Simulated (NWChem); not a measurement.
# Property calculation, with input and output: SiH5 (charge −1) (part 1 of 4)

SiH5, charge −1, computed with BLYP/DGauss-TZVP, RKS, dispersion D3(0) (NWChem 7.3.0).

The geometry comes from this level: GFN2-xTB.

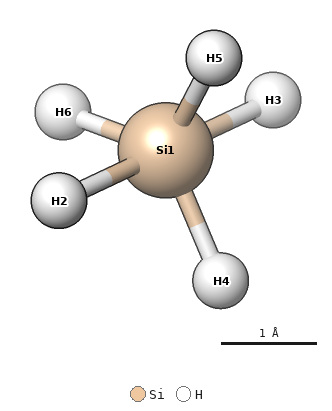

*The structure (ball-and-stick view, seen at a tilt; atoms are numbered from 1 in the order of the input).*

### Input
```
start h5si
title "H5Si"
memory total 2200 mb
charge -1

geometry noautoz
Si      -0.000240       0.000230       0.001470
H       -0.019890      -0.007790       1.639910
H        0.021790       0.007860      -1.642440
H        1.490630       0.011850       0.019200
H       -0.757550       1.285100      -0.002620
H       -0.734730      -1.297250      -0.015520
end

basis spherical bse
* library DGauss-TZVP
end

dft
xc becke88 lyp
disp vdw 3
grid coarse
convergence energy 1e-06 density 0.001
mulliken
end

property
dipole
electrondensity
esp
efieldgrad
moldenfile
molden_norm janpa
end

task dft property
```

Hardware: 1 thread of AMD EPYC (Zen 5), 16 GiB of memory available, shared host.

Launched with:
```bash
nwchem h5si.nw > h5si.out
```

### Output
```
Northwest Computational Chemistry Package (NWChem) 7.3.0
             --------------------------------------------------------

           Job information
           ---------------

    nwchem branch   = 7.3.0
    use scalapack   = T
    input           = h5si.nw
    prefix          = h5si.
    data base       = ./h5si.db
    status          = startup
    nproc           =        1

           Memory information
           ------------------

    heap     =     72089596 doubles =      550.0 Mbytes
    stack    =     72089601 doubles =      550.0 Mbytes
    global   =    144179200 doubles =     1100.0 Mbytes (distinct from heap & stack)
    total    =    288358397 doubles =     2200.0 Mbytes
    verify   = yes
    hardfail = no

           Directory information
           ---------------------

  0 permanent = .
  0 scratch   = .

                                NWChem Input Module
                                -------------------

                                       H5Si
                                       ----

 Scaling coordinates for geometry "geometry" by  1.889725989
 (inverse scale =  0.529177249)

 D3H symmetry detected
  decreasing threquiv to    1.0000000000000000E-003
 C1  symmetry detected

                             Geometry "geometry" -> ""
                             -------------------------

 Output coordinates in angstroms (scale by  1.889725989 to convert to a.u.)

  No.       Tag          Charge          X              Y              Z
 ---- ---------------- ---------- -------------- -------------- --------------
    1 Si                  14.0000     0.00010075    -0.00046483     0.00001931
    2 H                    1.0000    -0.00139560    -1.63904149    -0.00059518
    3 H                    1.0000     0.00000821     1.64361010    -0.00109299
    4 H                    1.0000    -0.79036732     0.00093817    -1.26421998
    5 H                    1.0000     1.49069047    -0.00051034    -0.05065983
    6 H                    1.0000    -0.70034624     0.00151118     1.31629766

      Atomic Mass
      -----------

      Si                27.976930
      H                  1.007825

 Effective nuclear repulsion energy (a.u.)      26.1397833520

            Nuclear Dipole moment (a.u.)
            ----------------------------
        X                 Y               Z
 ---------------- ---------------- ----------------
     0.0000000000     0.0000000000    -0.0000000000

            XYZ format geometry
            -------------------
     6
 geometry
 Si                    0.00010075    -0.00046483     0.00001931
 H                    -0.00139560    -1.63904149    -0.00059518
 H                     0.00000821     1.64361010    -0.00109299
 H                    -0.79036732     0.00093817    -1.26421998
 H                     1.49069047    -0.00051034    -0.05065983
 H                    -0.70034624     0.00151118     1.31629766

 ==============================================================================
                                internuclear distances
 ------------------------------------------------------------------------------
       center one      |      center two      | atomic units |  angstroms
 ------------------------------------------------------------------------------
    4 H                |   1 Si               |     2.81762  |     1.49102
    5 H                |   1 Si               |     2.81843  |     1.49145
    6 H                |   1 Si               |     2.81767  |     1.49105
 ------------------------------------------------------------------------------
                         number of included internuclear distances:          3
 ==============================================================================

 ==============================================================================
                                 internuclear angles
 ------------------------------------------------------------------------------
        center 1       |       center 2       |       center 3       |  degrees
 ------------------------------------------------------------------------------
    4 H                |   1 Si               |   5 H                |   120.07
    4 H                |   1 Si               |   6 H                |   119.96
    5 H                |   1 Si               |   6 H                |   119.97
 ------------------------------------------------------------------------------
                            number of included internuclear angles:          3
 ==============================================================================

 Summary of "ao basis" -> "" (spherical)
 ------------------------------------------------------------------------------
       Tag                 Description            Shells   Functions and Types
 ---------------- ------------------------------  ------  ---------------------
 *                        DGauss-TZVP                 on all atoms

                              NWChem Property Module
                              ----------------------

                                       H5Si

  itol2e modified to match energy
  convergence criterion.

                                 NWChem DFT Module
                                 -----------------

                                       H5Si

                      Basis "ao basis" -> "ao basis" (spherical)
                      -----
  [basis functions not shown]

 Summary of "ao basis" -> "ao basis" (spherical)
 ------------------------------------------------------------------------------
       Tag                 Description            Shells   Functions and Types
 ---------------- ------------------------------  ------  ---------------------
 Si                       DGauss-TZVP               10       22   5s4p1d
 H                        DGauss-TZVP                4        6   3s1p

 Summary of "ao basis" -> "ao basis" (spherical)
 ------------------------------------------------------------------------------
       Tag                 Description            Shells   Functions and Types
 ---------------- ------------------------------  ------  ---------------------
 Si                       DGauss-TZVP               10       22   5s4p1d
 H                        DGauss-TZVP                4        6   3s1p

  Caching 1-el integrals
  itol2e modified to match energy
  convergence criterion.

            General Information
            -------------------
          SCF calculation type: DFT
          Wavefunction type:  closed shell.
          No. of atoms     :     6
          No. of electrons :    20
           Alpha electrons :    10
            Beta electrons :    10
          Charge           :    -1
          Spin multiplicity:     1
          Use of symmetry is: off; symmetry adaption is: off
          Maximum number of iterations:  50
          AO basis - number of functions:    52
                     number of shells:    30
          Convergence on energy requested:  1.00D-07
          Convergence on density requested:  1.00D-03
          Convergence on gradient requested:  5.00D-04

              XC Information
              --------------
                    Becke 1988 Exchange Functional  1.000
              Lee-Yang-Parr Correlation Functional  1.000

             Grid Information
             ----------------
          Grid used for XC integration:  fine
          Radial quadrature: Mura-Knowles
          Angular quadrature: Lebedev.
          Tag              B.-S. Rad. Rad. Pts. Rad. Cut. Ang. Pts.
          ---              ---------- --------- --------- ---------
          Si                  1.10      123           7.0       770
          H                   0.35       60           9.0       590
          Grid pruning is: on
          Number of quadrature shells:   423
          Spatial weights used:  Erf1

          Convergence Information
          -----------------------
          Convergence aids based upon iterative change in
          total energy or number of iterations.
          Levelshifting, if invoked, occurs when the
          HOMO/LUMO gap drops below (HL_TOL):  1.00D-02
          DIIS, if invoked, will attempt to extrapolate
          using up to (NFOCK): 10 stored Fock matrices.

                    Damping( 0%)  Levelshifting(0.5)       DIIS
                  --------------- ------------------- ---------------
          dE  on:    start            ASAP                start
          dE off:    2 iters         50 iters            50 iters

      Screening Tolerance Information
      -------------------------------
          Density screening/tol_rho:  1.00D-11
          AO Gaussian exp screening on grid/accAOfunc:  16
          CD Gaussian exp screening on grid/accCDfunc:  20
          XC Gaussian exp screening on grid/accXCfunc:  20
          Schwarz screening/accCoul:  1.00D-08

      Dispersion Parameters
      ---------------------

             DFT-D3 Model
          s6 scale factor  :        1.000000000000
          s8 scale factor  :        1.682000000000
          sr6 scale factor :        1.094000000000
          sr8 scale factor :        1.000000000000
              vdW contrib  :       -0.001656635829

      Superposition of Atomic Density Guess
      -------------------------------------

 Sum of atomic energies:        -291.30689667

 Renormalizing density from      19.00 to     20

      Non-variational initial energy
      ------------------------------

 Total energy =    -300.594403
 1-e energy   =    -478.629437
 2-e energy   =     151.895250
 HOMO         =       0.087442
 LUMO         =       0.355569

   Time after variat. SCF:      0.1

     ---------------------------------------------
      Total Density - Mulliken Population Analysis
     ---------------------------------------------

    Atom       Charge   Shell Charges
 -----------   ------   -------------------------------------------------------
    1 Si  14    13.23   2.00  1.92  0.07  0.52  0.61  5.89  0.33  0.88  0.93  0.10
    2 H    1     1.47   0.13  0.44  0.89  0.01
    3 H    1     1.47   0.13  0.44  0.89  0.01
    4 H    1     1.28   0.12  0.45  0.70  0.01
    5 H    1     1.28   0.12  0.45  0.70  0.01
    6 H    1     1.28   0.12  0.45  0.70  0.01
   Time prior to 1st pass:      0.1

 Grid_pts file          = ./h5si.gridpts.0
 Record size in doubles =  12289        No. of grid_pts per rec  =   3070
 Max. records in memory =    118        Max. recs in file   = *********

           Memory utilization after 1st SCF pass:
           Heap Space remaining (MW):       37.08            37082572
          Stack Space remaining (MW):       72.09            72089148

   convergence    iter        energy       DeltaE   RMS-Dens  Diis-err    time
 ---------------- ----- ----------------- --------- --------- ---------  ------
 d= 0,ls=0.0,diis     1   -292.2400856371 -3.18D+02  3.44D-02  1.93D+00     0.4
 d= 0,ls=0.0,diis     2   -292.2271729425  1.29D-02  2.12D-02  1.30D+00     0.6
 d= 0,ls=0.0,diis     3   -292.3994819613 -1.72D-01  3.63D-03  3.54D-02     0.9
 d= 0,ls=0.0,diis     4   -292.4065735525 -7.09D-03  5.40D-04  4.68D-04     1.1
 d= 0,ls=0.0,diis     5   -292.4066708495 -9.73D-05  1.40D-04  9.53D-06     1.4
  Resetting Diis
 d= 0,ls=0.0,diis     6   -292.4066732303 -2.38D-06  1.65D-05  1.54D-07     1.6
 d= 0,ls=0.0,diis     7   -292.4066732667 -3.64D-08  3.69D-06  4.10D-09     1.9

         Total DFT energy =     -292.406673266678
      One electron energy =     -460.422087172402
           Coulomb energy =      164.786538515459
    Exchange-Corr. energy =      -22.909251325898
 Nuclear repulsion energy =       26.139783351992

    Dispersion correction =       -0.001656635829

 Numeric. integr. density =       20.000000110362

     Total iterative time =      1.8s

                       DFT Final Molecular Orbital Analysis
                       ------------------------------------

 Vector    1  Occ=2.000000D+00  E=-6.524503D+01
              MO Center=  1.0D-04, -4.6D-04,  1.9D-05, r^2= 4.7D-03
   Bfn.  Coefficient  Atom+Function         Bfn.  Coefficient  Atom+Function
  ----- ------------  ---------------      ----- ------------  ---------------
     1      0.998430  1 Si s

 Vector    2  Occ=2.000000D+00  E=-4.812159D+00
              MO Center=  1.1D-04, -4.6D-04,  1.9D-05, r^2= 1.1D-01
   Bfn.  Coefficient  Atom+Function         Bfn.  Coefficient  Atom+Function
  ----- ------------  ---------------      ----- ------------  ---------------
     2      1.043761  1 Si s                  1     -0.290598  1 Si s

 Vector    3  Occ=2.000000D+00  E=-3.233997D+00
              MO Center=  1.0D-04, -4.6D-04,  1.8D-05, r^2= 1.0D-01
   Bfn.  Coefficient  Atom+Function         Bfn.  Coefficient  Atom+Function
  ----- ------------  ---------------      ----- ------------  ---------------
     8      0.767623  1 Si pz                 6     -0.638611  1 Si px

 Vector    4  Occ=2.000000D+00  E=-3.233988D+00
              MO Center=  9.8D-05, -4.6D-04,  2.1D-05, r^2= 1.0D-01
   Bfn.  Coefficient  Atom+Function         Bfn.  Coefficient  Atom+Function
  ----- ------------  ---------------      ----- ------------  ---------------
     6      0.767623  1 Si px                 8      0.638611  1 Si pz

 Vector    5  Occ=2.000000D+00  E=-3.231713D+00
              MO Center=  1.0D-04, -4.7D-04,  1.9D-05, r^2= 1.0D-01
   Bfn.  Coefficient  Atom+Function         Bfn.  Coefficient  Atom+Function
  ----- ------------  ---------------      ----- ------------  ---------------
     7      0.998797  1 Si py

 Vector    6  Occ=2.000000D+00  E=-2.497713D-01
              MO Center= -2.1D-04, -2.5D-03,  2.1D-04, r^2= 1.9D+00
   Bfn.  Coefficient  Atom+Function         Bfn.  Coefficient  Atom+Function
  ----- ------------  ---------------      ----- ------------  ---------------
     4      0.519923  1 Si s                  2      0.284234  1 Si s
     5      0.203742  1 Si s                  3     -0.113788  1 Si s
    36      0.098918  4 H  s                 42      0.098892  5 H  s
    48      0.098969  6 H  s                 37      0.084778  4 H  s
    43      0.084784  5 H  s                 49      0.084843  6 H  s

 Vector    7  Occ=2.000000D+00  E=-8.268705D-02
              MO Center=  4.0D-01, -1.5D-04, -3.2D-01, r^2= 2.4D+00
   Bfn.  Coefficient  Atom+Function         Bfn.  Coefficient  Atom+Function
  ----- ------------  ---------------      ----- ------------  ---------------
    43      0.269799  5 H  s                 42      0.217543  5 H  s
    37     -0.213050  4 H  s                 12      0.200081  1 Si px
     6     -0.172854  1 Si px                36     -0.171919  4 H  s
     9      0.168270  1 Si px                15      0.131102  1 Si px
    41      0.096970  5 H  s                 35     -0.076636  4 H  s
```

The NWChem run behind this (6 atoms in its input) needed 2.4 s of wall time on one thread of AMD EPYC 9R45 (Zen 5). The machine was shared, so the time is rough.
